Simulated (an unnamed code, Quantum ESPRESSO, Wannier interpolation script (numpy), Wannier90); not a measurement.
# free-standing triangular Re monolayer, spacing 3.288 A in the unnamed code and in Quantum ESPRESSO with Wannier90, part 2 of 2

Aim: run one cell of free-standing triangular Re monolayer, spacing 3.288 A through two programs and see how far the Hall conductivities agree.

unnamed code, and Quantum ESPRESSO with Wannier90; PBE, plane waves, spinors with spin–orbit coupling; Wannier interpolation.

So far, Hall conductivity along the spin axis (e²/h): step 4 (interpolation on dense meshes) -1.80.

## (8) Wannier90

Level of this step: PBE plane-wave DFT on spinors with spin-orbit coupling, PseudoDojo norm-conserving fully relativistic potentials; Wannier functions (Wannier90).

The subspace is chosen for smoothness across the zone with the frozen states kept; with no localisation steps the functions are the projections of the trial orbitals on that subspace.

w.win

```
num_wann = 18
num_bands = 81
exclude_bands = 1-8
dis_win_max = 23.09
dis_froz_max = 1.65
dis_num_iter = 40
dis_conv_tol = 1e-7
dis_mix_ratio = 0.8
num_iter = 0
conv_tol = 1e-6
conv_window = 4
num_print_cycles = 50
guiding_centres = true
spinors = true
spn_formatted = true
write_u_matrices = true
begin projections
f=0.000000,0.000000,0.500000:s;p;d
end projections
begin unit_cell_cart
ang
 3.28800000 0.00000000 0.00000000
 -1.64400000 2.84749200 0.00000000
 0.00000000 0.00000000 14.00000000
end unit_cell_cart
begin atoms_frac
Re 0.00000000 0.00000000 0.50000000
end atoms_frac
mp_grid = 5 5 1
begin kpoints
 0.0000000000 0.0000000000 0.0000000000
 0.0000000000 0.2000000000 0.0000000000
 0.0000000000 0.4000000000 0.0000000000
 ... (the rest of the uniform mesh)
end kpoints
```

The run is started by

```console
$ OMP_NUM_THREADS=1 mpirun -n 2 wannier90.x w > wannier90.out
```

Output:

```text
[excerpt: banners, tables of k-points and intermediate centres left out]
                                    SYSTEM
                                    ------
                              Lattice Vectors (Ang)
                    a_1     3.288000   0.000000   0.000000
                    a_2    -1.644000   2.847492   0.000000
                    a_3     0.000000   0.000000  14.000000
                   Unit Cell Volume:     131.07575  (Ang^3)
                        Reciprocal-Space Vectors (Ang^-1)
                    b_1     1.910944   1.103284  -0.000000
[...]
 All done: wannier90 exiting
```

Wannier90's subspace iteration was stopped at its cap, which is common practice; the check of the interpolation is the first test of the model.

This step gave:

| Item | Value |
| --- | --- |
| gauge-invariant spread | 20.57 Å² |
| diagonal spread | 6.37e-4 Å² |
| off-diagonal spread | 13.65 Å² |
| total spread | 34.22 Å² |

Interpolated by postw90 (geninterp) along a path through the zone, the model misses the run's bands near the Fermi energy by 23 meV r.m.s. (173 meV at most).

## (9) Sums over the zone

The same sums are made on Wannier90's model.

A script takes Wannier90's subspace and gauge as they are, with no iterations of its own, and reads the exact spin matrices. Pairs of states closer than 0.02 eV are damped in the spin and orbital sums (the key broadening serves the optics alone). Meshes are rounded to multiples of the Wannier mesh, and the results are averaged over the point group, which imposes its zeros and equalities. The cell holds 14.0 Å along the normal, vacuum included. Logs give S/cm of that cell; tables and results give the sheet's conductance, and components with a current or field along the normal have no meaning. The axis is that of the majority spin, which the programs print as a positive magnetization.

berry.in

```
seed = w
model = wannier90
reduce_mesh = true
fermi_energy = -1.34994
temperature = 200
threads = 2
electrons = 7
moments = 0.000 0.000 2.152
meshes = 55 55 1  125 125 1  185 185 1
outer_window = -6.54 23.09
frozen_window = -6.54 1.65
broadening = 0.05
plane = -0.5 -0.5 -0.0  1 0 0  0 1 0
plane_points = 61
node_window = 0.2
node_mesh = 14
```

The run is started by

```console
$ python berry.py berry.in
```

Output:

```text
Wannier interpolation of Berry-phase quantities

 bands 81, functions 18, k-points 25 (5 5 1), neighbours 8
 states in the outer window: 70 to 79; frozen: 10 to 14
 subspace: Omega_I = 20.5707 A^2 [...]; least singular value of the projections 1.41e-01; [...]; share on the trial orbitals 0.9823
 total spread 34.2193 A^2
   n      centre (A)                     spread (A^2)
   1    0.0000    0.0000    7.0000     2.3222
   2    0.0000    0.0000    7.0000     2.4055
   3    0.0000    0.0000    7.0000     3.3542
   4    0.0000    0.0000    7.0000     2.9158
   5    0.0000    0.0000    7.0000     2.8163
   6    0.0000    0.0000    7.0000     2.9257
[...]
sums are averaged over 24 operations of the point group (12 with time reversal)
 Fermi level of the model for 7 electrons at 200 K: -1.3607 eV (-11 meV from the typed one)
 model ready after 1 s

 anomalous Hall conductivity at the Fermi level (S/cm)
   mesh            T = 0: yz          zx          xy    |  T: yz          zx          xy       seconds   points summed
   55   55    1          0.0         0.0      -476.7  |         0.0         0.0      -491.7       0.8      3025
  125  125    1          0.0         0.0      -453.5  |         0.0         0.0      -489.5       0.5      1625
  185  185    1          0.0         0.0      -463.1  |         0.0         0.0      -490.4       0.9      3325
 mesh 55 55 1: spin Hall z:xy x:yz y:zx     138.3      23.3      94.8; orbital     719.3    -319.1     103.6; Nernst   0.000   0.000  -1.060
 mesh 125 125 1: spin Hall z:xy x:yz y:zx     137.4      23.1      94.4; orbital     719.6    -319.9     102.8; Nernst   0.000   0.000  -1.031
 mesh 185 185 1: spin Hall z:xy x:yz y:zx     138.1      23.0      94.6; orbital     719.3    -319.7     102.8; Nernst   0.000   0.000  -1.027
 largest part removed by the averaging on the shifted mesh 55 55 1 (noise of model and mesh): ahc 0, shc 1, ohc 1

 at the Fermi level, T = 200 K: states below 7.000, density of states 4.139 /eV a cell
 anomalous Nernst conductivity yz zx xy (A/(m K)):     0.000     0.000    -1.027
 plasma energies xx yy zz (eV):    3.275    3.275    0.000
 spin moment of the model (muB):    0.000    0.000    2.649
 orbital moment about the atoms (muB):   0.0000   0.0000   0.1571
 spin Hall conductivity ((hbar/e) S/cm); rows current, columns field
   x         0.0        0.0        0.0
             0.0        0.0       23.0
             0.0      -94.6        0.0
   y         0.0        0.0      -23.0
             0.0        0.0        0.0
            94.6        0.0        0.0
   z         0.0      138.1        0.0
          -138.1        0.0        0.0
             0.0        0.0        0.0
 orbital (atom-centred) Hall conductivity ((hbar/e) S/cm); rows current, columns field
   x         0.0        0.0        0.0
             0.0        0.0     -319.7
             0.0     -102.8        0.0
   y         0.0        0.0      319.7
             0.0        0.0        0.0
           102.8        0.0        0.0
   z         0.0      719.3        0.0
          -719.3        0.0        0.0
             0.0        0.0        0.0
[...]
curvature map on 61 x 61 points: largest |Omega| x y z (A^2)        0.0        0.0       36.6

 touching points of neighbouring bands within 0.2 eV: 18 found (0 s; the search isn't exhaustive)
    k (fractional)              lower band  E-EF (eV)  Chern number
  -0.0437   0.2243   0.0000        7      -0.039 line or unresolved
   0.2249  -0.0465   0.0000        7      -0.040 line or unresolved
   0.1222   0.1076   0.0000        7      -0.052 line or unresolved
   0.1073   0.1226   0.0000        7      -0.052 line or unresolved
   0.4668   0.2028   0.0000        7      -0.030 line or unresolved
   0.2029   0.4665   0.0000        7      -0.029 line or unresolved
  -0.3592   0.0201   0.0000        7      -0.019 line or unresolved
   0.0201  -0.3593   0.0000        7      -0.019 line or unresolved
  -0.3975  -0.3686   0.0000        7       0.062 line or unresolved
  -0.3686  -0.3976   0.0000        7       0.062 line or unresolved
   0.0083  -0.2131   0.0000        7      -0.033 line or unresolved
  -0.2131   0.0083   0.0000        7      -0.033 line or unresolved
  -0.3338   0.3675   0.0000        7      -0.024 line or unresolved
   0.3675  -0.3338   0.0000        7      -0.024 line or unresolved
  -0.2036  -0.3309   0.0000        7      -0.028 line or unresolved
  -0.3309  -0.2036   0.0000        7      -0.028 line or unresolved
   0.4413  -0.1248   0.0000        7      -0.081 line or unresolved
  -0.1264   0.4429   0.0000        7      -0.081 line or unresolved

 done after 4 s
```

It took 4.1 s on 2 threads; peak memory 0.16 GiB.

The model follows the run's bands within 1.5 eV of the Fermi energy to 23 meV r.m.s. and 173 meV at worst, inside the 50 and 400 meV that were set as limits.

On the meshes from coarse to fine the Hall conductance at 200 K reads -1.777, -1.769 and -1.772 e²/h. The last step changes it by under 1 %, so at the Fermi energy the sum has settled for this model.

On the meshes from coarse to fine the spin Hall component z:xy at 200 K reads 0.500, 0.497 and 0.499 (hbar/e) e²/h. The last step changes it by under 1 %, so at the Fermi energy the sum has settled for this model.

## (10) Side by side

Potentials: norm-conserving in the unnamed code, norm-conserving in Quantum ESPRESSO (the same PseudoDojo files). Cutoffs 780 and 829.9 eV, self-consistent meshes 7×7×1 and 7×7×1, smearing 0.05 and 0.05 eV.

```tsv
quantity	unnamed code	Quantum ESPRESSO
Hall conductivity, xy (e²/h)	-1.799	-1.772
spin Hall conductivity ((hbar/e) e²/h)	0.469	0.499
miss along the path near the Fermi energy, r.m.s. (eV)	0.02869	0.0229
```

The runs together. The anomalous Hall conductivity by shift of the Fermi energy, zero at the neutral filling:

```tsv
shift of the Fermi energy (eV)	unnamed code (e²/h)	Quantum ESPRESSO (e²/h)
-1.4	2.06	1.55
-1.2	-0.348	-0.405
-1.0	-1.16	-1.13
-0.8	1.12	0.786
-0.6	2.49	2.49
-0.4	1.09	1.28
-0.2	-2.31	-2.26
0.0	-1.80	-1.77
0.2	-2.88	-2.99
0.4	-3.77	-3.85
0.6	-1.57	-1.49
0.8	-1.98	-1.85
1.0	-1.34	-1.17
1.2	-1.76	-1.63
1.4	-4.50	-3.56
```

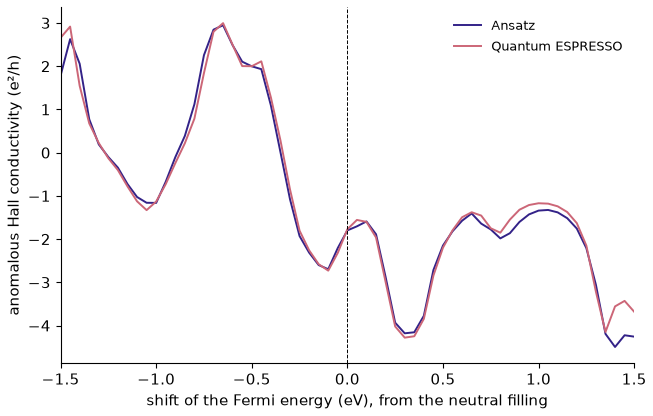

Anomalous Hall conductivity against shift of the Fermi energy.

## (11) Size in conductance quanta

The log gives -490.4 S/cm for a cell 14.00 Å high. A sheet's conductance is that value times the height: -490.4 S/cm × 14.00×10⁻⁸ cm = -6.866×10⁻⁵ S. One quantum is e²/h = 3.874×10⁻⁵ S, so the sheet carries -1.772 e²/h, whatever the vacuum.

## (12) Outcome

| Quantity | Value |
| --- | --- |
| Hall conductivity, xy, the unnamed code | -1.799 e²/h |
| Hall conductivity, xy, Quantum ESPRESSO | -1.772 e²/h |
| spin Hall conductivity, the unnamed code | 0.469 (hbar/e) e²/h |
| spin Hall conductivity, Quantum ESPRESSO | 0.499 (hbar/e) e²/h |

The Hall conductivities, -1.80 and -1.77, differ by 1.5 % of the larger, which lies inside the last mesh step of the sums (0.058), so no difference between the programs is shown. The spin Hall conductivities, 0.469 and 0.499, differ by 6.0 % of the larger. In doubt for the unnamed code: the spin Hall value (on the coarsest mesh the averaging over the point group removed a part that isn't small against it). A shift of the Fermi energy by ±0.1 eV moves the largest component of the unnamed-code model between -2.70 and -1.59 e²/h, so doping, disorder or another functional can change it much. Leaving out the off-diagonal position elements (the tight-binding limit) moves the Hall vector by 1.7 %. Over the scan the two curves (xy) lie furthest apart at a shift of 1.40 eV (-4.50 against -3.56), which is 21 % of the larger curve's peak. Both models are summed by one script on like meshes, so this tests the states and the Wannier functions, not the sum. The spin operators differ too: projected for the unnamed code, exact for Quantum ESPRESSO. From the self-consistent run with spin–orbit coupling to the sums, without any relaxation, topology or separate path step (8.6 core-minutes on shared hosts), the first also minimised its own functions. The self-consistent runs give net moments of 2.50 and 2.51 μB a cell. In the results only the spin Hall component with the spin along the moments is given; where spin–orbit splittings are small, it also hangs on the damping of close pairs (0.02 eV here). Only the intrinsic part is computed; wherever there are carriers, scattering adds side-jump and skew parts of either sign. The typed magnetic state was kept; it was not shown to be the lowest, and a real sample may order otherwise. The atoms were not relaxed.

[Logs and program files are shortened in this print: banners, set-up blocks, solver, clock and traceback lines can be left out without a mark of their own.]

[Logs are printed without paths, hosts, clocks, repeated set-up lines and the standing remarks that a program may print on its own settings, such as how far it seeks lower states.]

[Hosts, paths, dates, database ids (printed as entryN), source tags and the programs' standing remarks are cut or masked in the printed files.]

[Where a cell is said to come from a database of computed structures, the database is the Materials Project.]

[Lattice constants of own cells that a recipe calls measured were typed without a cited source.]

[This study's Quantum ESPRESSO runs used version 7.5.]
